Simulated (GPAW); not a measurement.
# Near-edge structure at the Zn K edge of MnZn (Pm-3m), part 2 of 3

What does one-electron theory with a core hole give for the Zn K edge of MnZn (Pm-3m)?

GPAW 26.7.0; X-ray absorption from dipole matrix elements to empty bands, plane-wave PAW LDA.

So far. Step 2 (Ground state of the crystal): The mesh shows no gap, so the system is treated as a metal and the core electron is put at the Fermi level (neutral cell). Step 3 (Spectrum without a core hole, Zn atom 1): Main maxima below 30 eV (height): 8.4 eV (1.43), 15.6 eV (1.45) and 20.2 eV (1.05). A K edge sees empty p states on the absorber.

**5. Spectrum with XCH, Zn atom 1**

The holes are 6.1 Å apart. In GPAW the data set carries the hole's charge, so charge=0 means a charged cell and charge=-1 a neutral one. The excited electron is kept in the cell, where it fills the lowest empty states and screens the hole. After the field has converged, empty bands are computed with the density fixed and the dipole matrix elements are summed.

The input, xas.py:

```python
import numpy as np
from ase import Atoms
from ase.parallel import parprint, paropen
from gpaw import GPAW, PW, FermiDirac, Mixer, MixerDif, setup_paths
from gpaw.test import gen
setup_paths.insert(0, '.')
gen('Zn', name='fch1s', xcname='LDA', corehole=(1, 0, 1), write_xml=True)
from gpaw.mpi import world
world.barrier()

atoms = Atoms('Zn8Mn8',
    cell=[[6.14, 0, 0],
     [0, 6.14, 0],
     [0, 0, 6.14]],
    scaled_positions=[[0.25, 0.25, 0.25],
     [0.25, 0.25, 0.75],
     [0.25, 0.75, 0.25],
     [0.75, 0.25, 0.25],
     [0.25, 0.75, 0.75],
     [0.75, 0.25, 0.75],
     [0.75, 0.75, 0.25],
     [0.75, 0.75, 0.75],
     [0, 0, 0],
     [0, 0, 0.5],
     [0, 0.5, 0],
     [0.5, 0, 0],
     [0, 0.5, 0.5],
     [0.5, 0, 0.5],
     [0.5, 0.5, 0],
     [0.5, 0.5, 0.5]],
    magmoms=[0.0, 0.0, 0.0, 0.0, 0.0, 0.0, 0.0, 0.0, 4.0, 4.0, 4.0, 4.0, 4.0, 4.0, 4.0, 4.0],
    pbc=True)
atoms.calc = calc = GPAW(legacy_gpaw=True, mode=PW(430, force_complex_dtype=True), xc='LDA', setups={0: 'fch1s'},
    kpts={'size': (3, 3, 3), 'gamma': True}, occupations=FermiDirac(0.1),
    charge=-1, mixer=MixerDif(0.05, 8, 50), maxiter=150,
    convergence={'density': 0.0001, 'eigenstates': 1e-6}, txt='scf.txt')
energy = atoms.get_potential_energy() + calc.get_reference_energy()
ef = calc.get_fermi_level()
out = dict(energy=energy, fermi=ef, forces=atoms.get_forces().tolist(), magmoms=atoms.get_magnetic_moments().tolist())
parprint(f'all-electron energy {energy:.4f} eV, Fermi level {ef:.4f} eV')
ev = np.array([[calc.get_eigenvalues(k, s) for k in range(len(calc.get_ibz_k_points()))] for s in range(calc.get_number_of_spins())])
out['homo'], out['lumo'], out['counts'] = ev[ev < ef].max(), ev[ev > ef].min(), sorted(set((ev < ef).sum((0, 2)).tolist()))
out['filled'] = (ev[:, 0] < ef).sum(1).tolist()

from ase.units import Ha
from gpaw.xas import dipole_matrix_elements
nb = int(calc.get_number_of_electrons() / 2) + 180
top, nb = nb, nb + 8 + nb // 12
nscf = calc.fixed_density(kpts={'size': (4, 4, 4), 'gamma': True}, nbands=nb,
    convergence={'bands': top, 'eigenstates': 5e-3}, maxiter=60, txt='nscf.txt')
cell = atoms.cell.array
ops = [cell.T @ U.T @ np.linalg.inv(cell.T) for U in nscf.wfs.kd.symmetry.op_scc]
E = np.arange(-6, 34, 0.1)
fwhm = np.interp(E, [4, 25], [1.67, 3.5])
Y, X, zero, highest = 0, 0, 1e9, 1e9
for spin in range(nscf.get_number_of_spins()):
    wfs = nscf.wfs
    mine = wfs.bd.get_slice()  # this rank's bands
    A = dipole_matrix_elements(wfs.setups[0])
    eps = np.zeros((wfs.kd.nibzkpts, nb))
    d = np.zeros((3, A.shape[1], wfs.kd.nibzkpts, nb), complex)
    for kpt in wfs.kpt_u:
        if kpt.s == spin and 0 in kpt.P_ani:
            eps[kpt.k, mine] = kpt.eps_n * Ha
            d[:, :, kpt.k, mine] = (kpt.weight * wfs.nspins / 2) ** 0.5 * np.inner(A, kpt.P_ani[0])
    world.sum(eps)
    world.sum(d)
    T = np.einsum('amkn,bmkn->abkn', d, d.conj()).real
    T = sum(np.einsum('ai,ijkn,bj->abkn', R, T, R) for R in ops) / len(ops)
    empty = eps > ef
    zero, highest = min(zero, eps[empty].min()), min(highest, eps[:, top - 1].min())
    lines = [(eps, T, empty)] if spin == 0 else lines + [(eps, T, empty)]
for eps, T, empty in lines:
    f = np.einsum('aakn->akn', T).reshape(3, -1)
    x = eps.ravel() - zero
    w = np.interp(x, E, fwhm) / 2.35482
    g = np.exp(-0.5 * ((E[:, None] - x) / w) ** 2) / (w * (2 * np.pi) ** 0.5)
    Y = Y + (f * empty.ravel()) @ g.T
    X = X + (f * ~empty.ravel()) @ g.T
out.update(E=E.round(2).tolist(), xas=Y.tolist(), xes=X.tolist(), zero=zero, valid=highest - zero, nk=len(eps), nb=nb)
for i in range(0, len(E), 10):
    parprint(f'{E[i]:7.2f}', *(f'{v:10.3e}' for v in Y[:, i]))
import json
with paropen('out.json', 'w') as f:
    json.dump(out, f)
```

Command:

```sh
$ OMP_NUM_THREADS=1 mpirun -n 4 gpaw python xas.py
```

Numbers of over 12 decimals in the logs are rounded to 6 here.

The log of the run:

```text
Input parameters:
  charge: -1
  convergence: {density: 0.0001,
                eigenstates: 1e-06}
  kpts: {gamma: True,
         size: (3, 3, 3)}
  maxiter: 150
  mixer: {backend: pulay,
          beta: 0.05,
          method: difference,
          nmaxold: 8,
          weight: 50}
  mode: {ecut: 430.0,
         force_complex_dtype: True,
         name: pw}
  occupations: {fixmagmom: False,
                name: fermi-dirac,
                width: 0.1}
  setups: {0: fch1s}

Initialize ...

[... PAW data sets ...]

Reference energy: -632267.315280  # eV

Spin-polarized calculation.
Initial magnetic moment: 32.000000

[... convergence settings ...]
Symmetries present (total): 6
  [... symmetry matrices ...]

27 k-points: 3 x 3 x 3 Monkhorst-Pack grid
6 k-points in the irreducible part of the Brillouin zone
       k-points in crystal coordinates                weights
   0:     0.00000000    0.00000000    0.00000000          1/27
   1:     0.33333333    0.00000000   -0.33333333          6/27
   2:     0.33333333    0.00000000    0.00000000          6/27
   3:     0.33333333    0.33333333   -0.33333333          6/27
   4:     0.33333333    0.33333333    0.00000000          6/27
   5:     0.33333333    0.33333333    0.33333333          2/27

Wave functions: Plane wave expansion
  Cutoff energy: 430.000 eV
  Number of coefficients (min, max): 4673, 4698
  Pulay-stress correction: 0.000000 eV/Ang^3 (de/decut=0.000000)
  Using FFTW library
  Wavefunction extrapolation:
    Improved wavefunction reuse through dual PAW basis

Occupation numbers: Fermi-Dirac:
  width: 0.1000  # eV

Eigensolver
   Davidson(niter=2)

Densities:
  Coarse grid: 30*30*30 grid
  Fine grid: 60*60*60 grid
  Total Charge: 0.000000

Density mixing:
  Method: difference
  Backend: pulay
  Linear mixing parameter: 0.05
  old densities: 8
  Width of damping distribution: 1.1
  Damping of long wavelength oscillations: 50

[... Hamiltonian set-up ...]
Number of atoms: 16
Number of atomic orbitals: 176
Number of bands in calculation: 154
Number of valence electrons: 217
Bands to converge: occupied

... initialized

Initializing position-dependent things.

Density initialized from atomic densities
Creating initial wave functions:
  154 bands from LCAO basis set

Positions:
   0 Zn     1.535000    1.535000    1.535000    ( 0.0000,  0.0000,  0.0000)
   1 Zn     1.535000    1.535000    4.605000    ( 0.0000,  0.0000,  0.0000)
   2 Zn     1.535000    4.605000    1.535000    ( 0.0000,  0.0000,  0.0000)
   3 Zn     4.605000    1.535000    1.535000    ( 0.0000,  0.0000,  0.0000)
   4 Zn     1.535000    4.605000    4.605000    ( 0.0000,  0.0000,  0.0000)
   5 Zn     4.605000    1.535000    4.605000    ( 0.0000,  0.0000,  0.0000)
   6 Zn     4.605000    4.605000    1.535000    ( 0.0000,  0.0000,  0.0000)
[...]
13 Mn     3.070000    0.000000    3.070000    ( 0.0000,  0.0000,  4.0000)
  14 Mn     3.070000    3.070000    0.000000    ( 0.0000,  0.0000,  4.0000)
  15 Mn     3.070000    3.070000    3.070000    ( 0.0000,  0.0000,  4.0000)

Unit cell:
           periodic     x           y           z      points  spacing
  1. axis:    yes    6.140000    0.000000    0.000000    30     0.2047
  2. axis:    yes    0.000000    6.140000    0.000000    30     0.2047
  3. axis:    yes    0.000000    0.000000    6.140000    30     0.2047

  Lengths:   6.140000   6.140000   6.140000
  Angles:   90.000000  90.000000  90.000000

Effective grid spacing dv^(1/3) = 0.2047

iter:   1  -142.124246                   +32.2027
iter:   2  -140.567064   -0.54  -1.51    +28.0069
iter:   3  -136.944167   -1.27  -1.58    +25.2314
iter:   4  -136.618865   -1.46  -1.67    +25.0708
iter:   5  -136.995895   -1.77  -1.75    +25.1363
iter:   6  -136.434769   -2.77  -1.95    +25.0207
iter:   7  -136.259953   -2.35  -2.10    +25.0083
iter:   8  -136.202502   -3.25  -2.56    +25.0161
[...]
Converged after 18 iterations.

Dipole moment: (-0.119451, -0.119451, -0.119451) |e|*Ang

Total magnetic moment: (0.000000, 0.000000, 24.726789)
Local magnetic moments:
   0 Zn ( 0.000000,  0.000000, -0.124308)
   1 Zn ( 0.000000,  0.000000, -0.065535)
   2 Zn ( 0.000000,  0.000000, -0.065535)
   3 Zn ( 0.000000,  0.000000, -0.065535)
   4 Zn ( 0.000000,  0.000000, -0.069574)
   5 Zn ( 0.000000,  0.000000, -0.069574)
   6 Zn ( 0.000000,  0.000000, -0.069574)
   7 Zn ( 0.000000,  0.000000, -0.068377)
   8 Mn ( 0.000000,  0.000000,  3.000495)
   9 Mn ( 0.000000,  0.000000,  3.000494)
  10 Mn ( 0.000000,  0.000000,  3.000494)
  11 Mn ( 0.000000,  0.000000,  3.000494)
  12 Mn ( 0.000000,  0.000000,  3.000494)
  13 Mn ( 0.000000,  0.000000,  3.000494)
  14 Mn ( 0.000000,  0.000000,  3.000494)
  15 Mn ( 0.000000,  0.000000,  3.000495)

Energy contributions relative to reference atoms: (reference = -632267.315280)

Kinetic:        -24.528499
Potential:      +38.724293
External:        +0.000000
XC:            -151.453452
Entropy (-ST):   -0.378744
Local:           +1.259121
SIC:             +0.000000
--------------------------
Free energy:   -136.377281
Extrapolated:  -136.187909

Spin contamination: 1.929483 electrons
Showing only first 2 kpts
                      Up                     Down
 Kpt  Band  Eigenvalues  Occupancy  Eigenvalues  Occupancy
  0   106      5.45137    1.00000      8.02768    0.00002
  0   107      5.45137    1.00000      8.02768    0.00002
  0   108      5.59242    1.00000      8.10975    0.00001
  0   109      5.59242    1.00000      8.10975    0.00001

  1   106      5.42352    1.00000      7.95436    0.00004
  1   107      5.48023    1.00000      8.04986    0.00001
  1   108      5.52375    1.00000      8.09545    0.00001
  1   109      5.60662    1.00000      8.13616    0.00001

Fermi level: 6.93183

No gap
No difference between direct/indirect transitions

Forces in eV/Ang:
  0 Zn   -0.00000   -0.00000   -0.00000
  1 Zn   -0.00000   -0.00000    0.00000
  2 Zn   -0.00000    0.00000   -0.00000
  3 Zn    0.00000   -0.00000   -0.00000
  4 Zn   -0.00000    0.00000    0.00000
  5 Zn    0.00000   -0.00000    0.00000
  6 Zn    0.00000    0.00000   -0.00000
[...]
13 Mn    0.00812   -0.00812    0.00812
 14 Mn    0.00812    0.00812   -0.00812
 15 Mn    0.00812    0.00812    0.00812
Scalar-relativistic atomic LDA calculation for Zn (Zinc, Z=30)
Core hole in 1s state (1s occupation: 1.0)
600 radial gridpoints.
|------------------------------------------------|
|------------------------------------------------|
[... the atom generator's iteration count ...]

Energy contributions:
-------------------------
Kinetic:    +1455.313461
XC:           -60.592874
Potential:  -2831.921453
-------------------------
Total:      -1437.200866

state      eigenvalue         ekin         rmax
-----------------------------------------------
1s^1.0 :  -362.370562   457.247084        0.033
2s^2.0 :   -45.586324    89.692358        0.186
2p^6.0 :   -40.551796    88.902557        0.147
3s^2.0 :    -5.578362    20.178333        0.572
3p^6.0 :    -3.921210    18.278078        0.568
3d^10.0:    -1.035193    13.091422        0.530
4s^2.0 :    -0.603317     2.163486        1.866
4p^0.0 :    -0.343743     1.345124        2.300
-----------------------------------------------
(units: Bohr and Hartree)

Generating PAW setup
Kinetic energy of the core from tauc = 1332.765430293097
Cutoffs:
rc(s)=2.430
rc(p)=2.400
rc(d)=2.230
rc(vbar)=2.260
rc(comp)=2.200
rc(nct)=2.430

Kinetic energy of the core states: 1320.072273
Charge: 1.0
Core electrons: 17.0
Valence electrons: 12.0
Pseudo-core charge: 0.063801
Shape function alpha=2.066
Pseudo-electron charge 3.436182
state    eigenvalue         norm
--------------------------------
4s(2) :    -0.603317     1.206269
*s    :     0.396683
4p(0) :    -0.343743     1.021921
*p    :     0.656257
3d(10):    -1.035193     0.095984
*d    :    -0.035193
--------------------------------

Diagonalizing with gridspacing h=0.050

state   all-electron     PAW
-------------------------------
4s:      -0.603317    -0.603615
4p:      -0.343743    -0.343956
3d:      -1.035193    -1.035651
*f:                   -0.018332
-------------------------------
all-electron energy -632403.5032 eV, Fermi level 6.9318 eV
  -6.00  8.852e-25  8.852e-25  8.852e-25
  -5.00  6.827e-20  6.827e-20  6.827e-20
  -4.00  7.639e-16  7.639e-16  7.639e-16
  -3.00  1.262e-12  1.262e-12  1.262e-12
  -2.00  3.162e-10  3.162e-10  3.162e-10
  -1.00  1.258e-08  1.258e-08  1.258e-08
  -0.00  8.667e-08  8.667e-08  8.667e-08
[...]
31.00  3.207e-07  3.207e-07  3.207e-07
  32.00  3.110e-07  3.110e-07  3.110e-07
  33.00  2.989e-07  2.989e-07  2.989e-07
```

Elapsed: 5.6 min, on 4 MPI ranks of Intel Xeon Platinum 8259CL at 2.50GHz (Skylake/Cascade Lake), shared host; peak memory 0.91 GiB; 22 min of CPU time.

The Zn K spectrum, Zn atom 1, excited-electron core hole (neutral cell) (energy from the lowest empty level; intensity scaled to a mean of 1 over the first 20 eV):

```tsv
E (eV)	intensity
-2.0	0.00
-0.5	0.13
1.0	0.45
2.5	0.52
4.0	0.71
5.5	1.26
7.0	1.56
8.5	1.43
10.0	1.16
11.5	1.00
13.0	1.03
14.5	1.30
16.0	0.93
17.5	0.90
19.0	0.86
20.5	0.75
22.0	0.89
23.5	1.00
25.0	0.93
26.5	0.98
28.0	1.15
29.5	1.12
31.0	1.04
```

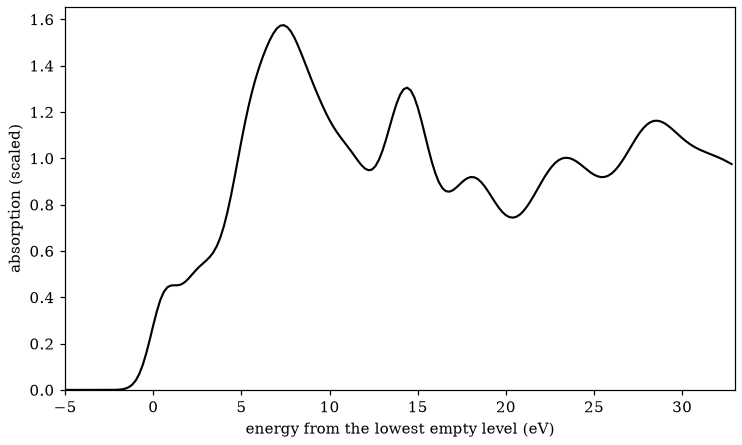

The Zn K edge, Zn atom 1, excited-electron core hole (neutral cell): main maxima at 7.4, 14.4 and 28.6 eV.

Main maxima below 30 eV (height): 7.4 eV (1.57), 14.4 eV (1.31), 18.0 eV (0.92), 23.4 eV (1.00) and 28.6 eV (1.16). 

The total-energy difference is 9640.42 eV.

**6. Reference energy of the supercell**

The cell and mesh change for the next run, so it gets a reference energy of its own.

The input, scf.py:

```python
import numpy as np
from ase import Atoms
from ase.parallel import parprint, paropen
from gpaw import GPAW, PW, FermiDirac, Mixer, MixerDif, setup_paths
from gpaw.test import gen
setup_paths.insert(0, '.')
gen('Zn', name='nch1s', xcname='LDA', corehole=(1, 0, 0), write_xml=True)
from gpaw.mpi import world
world.barrier()

atoms = Atoms('Zn4Mn4',
    cell=[[3.07, 3.07, 3.07],
     [-3.07, 3.07, -3.07],
     [-3.07, -3.07, 3.07]],
    scaled_positions=[[0.5, 0, 0],
     [0.5, 0.5, 0.5],
     [0, 0, 0.5],
     [0, 0.5, 0],
     [0, 0, 0],
     [0, 0.5, 0.5],
     [0.5, 0, 0.5],
     [0.5, 0.5, 0]],
    magmoms=[0.0, 0.0, 0.0, 0.0, 4.0, 4.0, 4.0, 4.0],
    pbc=True)
atoms.calc = calc = GPAW(legacy_gpaw=True, mode=PW(430, force_complex_dtype=True), xc='LDA', setups={0: 'nch1s'},
    kpts={'size': (5, 5, 5), 'gamma': True}, occupations=FermiDirac(0.1),
    charge=0, mixer=MixerDif(0.05, 8, 50), maxiter=150,
    convergence={'density': 0.0001, 'eigenstates': 1e-6}, txt='scf.txt')
energy = atoms.get_potential_energy() + calc.get_reference_energy()
ef = calc.get_fermi_level()
out = dict(energy=energy, fermi=ef, forces=atoms.get_forces().tolist(), magmoms=atoms.get_magnetic_moments().tolist())
parprint(f'all-electron energy {energy:.4f} eV, Fermi level {ef:.4f} eV')
ev = np.array([[calc.get_eigenvalues(k, s) for k in range(len(calc.get_ibz_k_points()))] for s in range(calc.get_number_of_spins())])
out['homo'], out['lumo'], out['counts'] = ev[ev < ef].max(), ev[ev > ef].min(), sorted(set((ev < ef).sum((0, 2)).tolist()))
out['filled'] = (ev[:, 0] < ef).sum(1).tolist()
import json
with paropen('out.json', 'w') as f:
    json.dump(out, f)
```

Command:

```sh
$ OMP_NUM_THREADS=1 mpirun -n 4 gpaw python scf.py
```

The log of the run:

```text
Input parameters:
  convergence: {density: 0.0001,
                eigenstates: 1e-06}
  kpts: {gamma: True,
         size: (5, 5, 5)}
  maxiter: 150
  mixer: {backend: pulay,
          beta: 0.05,
          method: difference,
          nmaxold: 8,
          weight: 50}
  mode: {ecut: 430.0,
         force_complex_dtype: True,
         name: pw}
  occupations: {fixmagmom: False,
                name: fermi-dirac,
[...]
*s    :     0.771506
4p(0) :    -0.045217     1.008310
*p    :     0.954783
3d(10):    -0.383140     0.154691
*d    :     0.616860
--------------------------------

Diagonalizing with gridspacing h=0.050

state   all-electron     PAW
-------------------------------
4s:      -0.228494    -0.228671
4p:      -0.045217    -0.045275
3d:      -0.383140    -0.383726
*f:                    0.072913
-------------------------------
all-electron energy -321021.9678 eV, Fermi level 6.7450 eV
[key lines of the parts left out:]
Converged after 20 iterations.
Dipole moment: (0.000000, -0.000000, 0.000000) |e|*Ang
Free energy:    -48.563952
Fermi level: 6.74497
```

Wall time 92 s (4 MPI ranks); peak memory 0.45 GiB; 6.1 min of CPU time.

Reference energy: -321021.968 eV with the cores included.

(Continued in part 3 of 3.)

[Banner, clock and machine lines of the logs are left out without a mark of their own.]

[Logs are printed without paths, hosts, clocks, repeated set-up lines and the standing remarks that a program may print on its own settings, such as how far it seeks lower states.]

[Hosts, paths, dates, database ids (printed as entryN), source tags and the programs' standing remarks are cut or masked in the printed files.]

[Lists of maxima count a maximum above −3 eV only where it reaches 4 % of the highest in the window and stands out from its surroundings by 2 % of it (1.5 % where it reaches 55 %); shoulders and weaker maxima are passed over, and of the rest the first, up to two pre-edge ones and the few strongest are named.]
